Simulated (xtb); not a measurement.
**C2H6FNSi: molecular dynamics**

System: C2H6FNSi.
Method: GFN2-xTB (xtb 6.7.1).

The run did not end well. The starting geometry was optimised with GFN2-xTB.

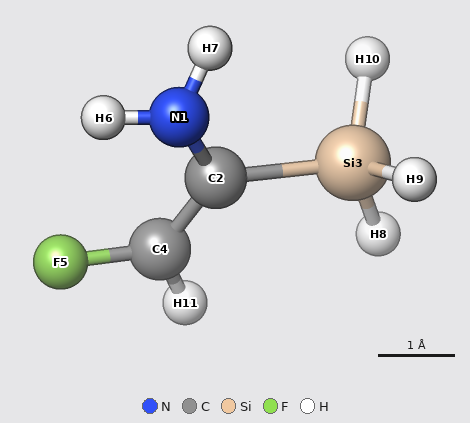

**Figure 1.** The starting structure (ball-and-stick view, seen at a tilt; atoms are numbered from 1 in the order of the input).

**Input (struc.xyz)**
```
11

N     -0.39164     1.48969     0.23089
C     -0.28597     0.13943    -0.06059
Si     1.31517    -0.72746     0.43372
C     -1.30302    -0.55161    -0.57477
F     -2.47442     0.04924    -0.93370
H     -1.17874     1.96059    -0.19286
H      0.46460     2.01753     0.19377
H      1.23070    -2.13988     0.07447
H      1.52902    -0.54974     1.87062
H      2.41427    -0.07610    -0.29109
H     -1.31997    -1.61169    -0.75045
```

**File input.inp**
```
$md
   temp=300
   time=0.2
   step=4
   dump=20
   hmass=1
   shake=0
   nvt=false
$end
```

Run as:
```bash
xtb struc.xyz --gfn 2 -I input.inp --md > struc.out 2> xtb.err
```

**The program's output**
```
* xtb version 6.7.1
   ID    Z sym.   atoms
    1    7 N      1
    2    6 C      2, 4
    3   14 Si     3
    4    9 F      5
    5    1 H      6-11

           -------------------------------------------------
          |                Calculation Setup                |
           -------------------------------------------------

          program call               : xtb struc.xyz --gfn 2 -I input.inp --md
          coordinate file            : struc.xyz
          omp threads                :                     1

           -------------------------------------------------
          |                 G F N 2 - x T B                 |
           -------------------------------------------------

      * Hamiltonian:
        H0-scaling (s, p, d)           1.850000    2.230000    2.230000
        zeta-weighting                 0.500000
      * Dispersion:
        s8                             2.700000
        a1                             0.520000
        a2                             5.000000
        s9                             5.000000
      * Repulsion:
        kExp                           1.500000    1.000000
        rExp                           1.000000
      * Coulomb:
        alpha                          2.000000
        third order                    shell-resolved
        anisotropic                    true
        a3                             3.000000
        a5                             4.000000
        cn-shift                       1.200000
        cn-exp                         4.000000
        max-rad                        5.000000

          ...................................................
          :                      SETUP                      :
          :.................................................:
          :  # basis functions                  32          :
          :  # atomic orbitals                  31          :
          :  # shells                           17          :
          :  # electrons                        30          :
          :  max. iterations                   250          :
          :  Hamiltonian                  GFN2-xTB          :
          :  restarted?                      false          :
          :  GBSA solvation                  false          :
          :  PC potential                    false          :
          :  electronic temp.          300.0000000     K    :
          :  accuracy                    1.0000000          :
          :  -> integral cutoff          0.2500000E+02      :
          :  -> integral neglect         0.1000000E-07      :
          :  -> SCF convergence          0.1000000E-05 Eh   :
          :  -> wf. convergence          0.1000000E-03 e    :
          :  Broyden damping             0.4000000          :
          :  net charge                          0          :
          :  unpaired electrons                  0          :
          ...................................................

 iter      E             dE          RMSdq      gap      omega  full diag
   1    -16.7870613 -0.167871E+02  0.540E+00    3.51       0.0  T
   2    -16.8541847 -0.671234E-01  0.237E+00    3.48       1.0  T
   3    -16.8570244 -0.283963E-02  0.199E+00    3.79       1.0  T
   4    -16.8591619 -0.213752E-02  0.120E+00    3.83       1.0  T
   5    -16.8578587  0.130316E-02  0.635E-01    3.81       1.0  T
   6    -16.8593868 -0.152807E-02  0.269E-01    3.80       1.0  T
   7    -16.8595003 -0.113524E-03  0.886E-02    3.78       1.0  T
   8    -16.8595023 -0.200485E-05  0.285E-02    3.78       1.1  T
   9    -16.8595038 -0.142853E-05  0.770E-03    3.78       3.9  T
  10    -16.8595039 -0.899982E-07  0.270E-03    3.78      11.2  T
  11    -16.8595039 -0.192753E-07  0.514E-04    3.78      58.6  T
  12    -16.8595039 -0.575309E-09  0.103E-04    3.78     292.1  T

   *** convergence criteria satisfied after 12 iterations ***

         #    Occupation            Energy/Eh            Energy/eV
      -------------------------------------------------------------
         1        2.0000           -0.7925839             -21.5673
       ...           ...                  ...                  ...
         9        2.0000           -0.5004839             -13.6189
        10        2.0000           -0.4592065             -12.4956
        11        2.0000           -0.4463963             -12.1471
        12        2.0000           -0.4390747             -11.9478
        13        2.0000           -0.4349082             -11.8345
        14        2.0000           -0.4155441             -11.3075
        15        2.0000           -0.3587041              -9.7608 (HOMO)
        16                         -0.2198022              -5.9811 (LUMO)
        17                         -0.1912503              -5.2042
        18                         -0.1866503              -5.0790
        19                         -0.1651197              -4.4931
        20                         -0.0940999              -2.5606
       ...                                ...                  ...
        31                          0.6936923              18.8763
      -------------------------------------------------------------
                  HL-Gap            0.1389020 Eh            3.7797 eV
             Fermi-level           -0.2892531 Eh           -7.8710 eV

 SCC (total)                   0 d,  0 h,  0 min,  0.011 sec
 SCC setup                      ...        0 min,  0.000 sec (  1.541%)
 Dispersion                     ...        0 min,  0.000 sec (  0.626%)
 classical contributions        ...        0 min,  0.000 sec (  0.229%)
 integral evaluation            ...        0 min,  0.002 sec ( 14.609%)
 iterations                     ...        0 min,  0.006 sec ( 51.303%)
 molecular gradient             ...        0 min,  0.003 sec ( 30.016%)
 printout                       ...        0 min,  0.000 sec (  1.546%)

         :::::::::::::::::::::::::::::::::::::::::::::::::::::
         ::                     SUMMARY                     ::
         :::::::::::::::::::::::::::::::::::::::::::::::::::::
         :: total energy             -16.686248766827 Eh    ::
         :: gradient norm              0.000027188574 Eh/a0 ::
         :: HOMO-LUMO gap              3.779714484741 eV    ::
         ::.................................................::
         :: SCC energy               -16.859496301080 Eh    ::
         :: -> isotropic ES            0.031408305907 Eh    ::
         :: -> anisotropic ES          0.003724806654 Eh    ::
         :: -> anisotropic XC          0.003171923916 Eh    ::
         :: -> dispersion             -0.006343587373 Eh    ::
         :: repulsion energy           0.173247534253 Eh    ::
         :: add. restraining           0.000000000000 Eh    ::
         :: total charge              -0.000000000000 e     ::
         :::::::::::::::::::::::::::::::::::::::::::::::::::::

           -------------------------------------------------
          |                Property Printout                |
           -------------------------------------------------

    * Orbital Energies and Occupations

         #    Occupation            Energy/Eh            Energy/eV
      -------------------------------------------------------------
         1        2.0000           -0.7925839             -21.5673
       ...           ...                  ...                  ...
         3        2.0000           -0.6351778             -17.2841
         4        2.0000           -0.6078530             -16.5405
         5        2.0000           -0.5617156             -15.2851
         6        2.0000           -0.5364937             -14.5987
         7        2.0000           -0.5276327             -14.3576
         8        2.0000           -0.5085843             -13.8393
         9        2.0000           -0.5004839             -13.6189
        10        2.0000           -0.4592065             -12.4956
        11        2.0000           -0.4463963             -12.1471
        12        2.0000           -0.4390747             -11.9478
        13        2.0000           -0.4349082             -11.8345
        14        2.0000           -0.4155441             -11.3075
        15        2.0000           -0.3587041              -9.7608 (HOMO)
        16                         -0.2198022              -5.9811 (LUMO)
        17                         -0.1912503              -5.2042
        18                         -0.1866503              -5.0790
        19                         -0.1651197              -4.4931
        20                         -0.0940999              -2.5606
        21                         -0.0551635              -1.5011
        22                          0.0526204               1.4319
        23                          0.0912180               2.4822
        24                          0.1630935               4.4380
        25                          0.2161462               5.8816
        26                          0.2950179               8.0278
       ...                                ...                  ...
        31                          0.6936923              18.8763
      -------------------------------------------------------------
                  HL-Gap            0.1389020 Eh            3.7797 eV
             Fermi-level           -0.2892531 Eh           -7.8710 eV

     #   Z          covCN         q      C6AA      α(0)
     1   7 N        2.652    -0.275    27.108     7.733
     2   6 C        2.768    -0.058    29.431     8.885
     3  14 Si       3.670     0.440    98.857    19.053
     4   6 C        2.725     0.066    26.507     8.428
     5   9 F        0.785    -0.249    11.759     4.051
     6   1 H        0.860     0.167     1.294     1.782
     7   1 H        0.860     0.148     1.413     1.862
     8   1 H        0.919    -0.093     5.313     3.605
     9   1 H        0.918    -0.080     4.926     3.471
    10   1 H        0.917    -0.091     5.273     3.592
    11   1 H        0.926     0.027     2.625     2.534

 Mol. C6AA /au·bohr⁶  :       1564.540320
 Mol. C8AA /au·bohr⁸  :      46177.799606
 Mol. α(0) /au        :         64.994609

Wiberg/Mayer (AO) data.
largest (>0.10) Wiberg bond orders for each atom

 ---------------------------------------------------------------------------
     #   Z sym  total        # sym  WBO       # sym  WBO       # sym  WBO
 ---------------------------------------------------------------------------
     1   7 N    3.238 --     2 C    1.169     7 H    0.963     6 H    0.951
                             4 C    0.133
     2   6 C    3.946 --     4 C    1.760     1 N    1.169     3 Si   0.870
     3  14 Si   3.622 --     9 H    0.899     8 H    0.899    10 H    0.897
                             2 C    0.870
     4   6 C    3.848 --     2 C    1.760    11 H    0.969     5 F    0.934
                             1 N    0.133
     5   9 F    1.062 --     4 C    0.934
     6   1 H    0.972 --     1 N    0.951
     7   1 H    0.978 --     1 N    0.963
     8   1 H    0.991 --     3 Si   0.899
     9   1 H    0.994 --     3 Si   0.899
    10   1 H    0.992 --     3 Si   0.897
    11   1 H    0.999 --     4 C    0.969
 ---------------------------------------------------------------------------

Topologies differ in total number of bonds
Writing topology from bond orders to xtbtopo.mol

molecular dipole:
                 x           y           z       tot (Debye)
 q only:        1.158       0.086       0.324
   full:        0.962       0.213       0.063       2.509
molecular quadrupole (traceless):
                xx          xy          yy          xz          yz          zz
 q only:       -4.681      -0.213       4.743      -1.869      -0.413      -0.062
  q+dip:       -6.455       2.055       6.753      -1.988      -0.573      -0.298
   full:       -5.965       1.072       6.558      -1.936      -0.999      -0.592

           -------------------------------------------------
          | TOTAL ENERGY              -16.686248766827 Eh   |
          | GRADIENT NORM               0.000027188574 Eh/α |
          | HOMO-LUMO GAP               3.779714484741 eV   |
           -------------------------------------------------
           -------------------------------------------------
          |               Molecular Dynamics                |
           -------------------------------------------------
 trajectories on xtb.trj or xtb.trj.<n>

 MD time /ps        :    0.20
 dt /fs             :    4.00
 SCC accuracy       :    2.00
 temperature /K     :  300.00
 max steps          :    50
 block length (av.) :  1250
 dumpstep(trj) /fs  :   20.00     5
 dumpstep(coords)/fs: 1000.00   250
 H atoms mass (amu) :     1
 # deg. of freedom  :    33
 SHAKE off
         time (ps)    <Epot>      Ekin   <T>   T     Etot       error
      0    0.00      0.00000   0.0827    0.    0.   -16.60360    0.0000
  -15.314817826658956        2229319.1906733764
 MD is unstable, emergency exit
 but still taking it as converged!
 average properties
 Epot               :  -13.841908341407914
 Epot (accurate SCC):                       NaN
 Ekin               :   16.782133376996658
 Etot               :   2.9402250355887452
 T                  :   321174.76232571149
 normal exit of md()
########################################################################
[ERROR] Runtime exception occurred
-2- xtb_calculator_singlepoint: Electronic structure method terminated
-1- scf: Self consistent charge iterator did not converge
########################################################################

------------------------------------------------------------------------
------------------------------------------------------------------------
 total:
 *  cpu-time:     0 d,  0 h,  0 min,  0.489 sec
 * ratio c/w:     0.999 speedup
 SCF:
 *  cpu-time:     0 d,  0 h,  0 min,  0.011 sec
 * ratio c/w:     0.995 speedup
 MD:
 *  cpu-time:     0 d,  0 h,  0 min,  0.463 sec
 * ratio c/w:     0.999 speedup
```

**Standard error**
```
normal termination of xtb
```

**Trajectory as extended XYZ (Å, eV, eV/Å), 2 frames, from step=0 to step=1**
```
11
Properties=species:S:1:pos:R:3 step=0 time_fs=0.0 energy=-454.05596
N    -0.3916    1.4897    0.2309
C    -0.2860    0.1394   -0.0606
Si    1.3152   -0.7275    0.4337
C    -1.3030   -0.5516   -0.5748
F    -2.4744    0.0492   -0.9337
H    -1.1787    1.9606   -0.1929
H     0.4646    2.0175    0.1938
H     1.2307   -2.1399    0.0745
H     1.5290   -0.5497    1.8706
H     2.4143   -0.0761   -0.2911
H    -1.3200   -1.6117   -0.7504
11
Properties=species:S:1:pos:R:3 step=1 time_fs=20.0 energy=-389.12844
N    -0.5008    1.5844    0.0416
C    -0.1534    0.2304   -0.1641
Si    1.3077   -0.7629    0.4257
C    -1.3604   -0.2808   -0.5248
F    -2.4855    0.0149   -0.8693
H    -0.4404    1.8839   -0.2312
H     0.5505    1.9234    1.2222
H     2.1497   -2.4727   -1.1161
H     0.6324   -1.5616    1.8738
H     2.4040    0.3810    0.9237
H    -2.3074   -5.7738    0.4665
```

**What the run reported**

```csv
quantity,value
outcome,not converged
trajectory,"2 frames kept, 20 fs"
electrons treated,30
potential energy (first step),−16.686249 hartree
dispersion energy (first step),−0.006344 hartree
basis functions (first step),32
hardware,"1 thread of Intel Xeon @ 2.70GHz, 189 GiB of memory available, shared host"
wall time,0.52 s
peak memory,0.071 GiB
```

**What went wrong**

Settings noted for this run: method = gfn2-xtb; task = md; geo = {"prev": "A"}; x = {"md_temperature": 300, "md_time": 0.2, "time_step": 4, "md_dump": 20, "hydrogen_mass": 1, "shake": 0, "nvt": "false"}. The run did not converge. Its last values aren't those of a finished run.
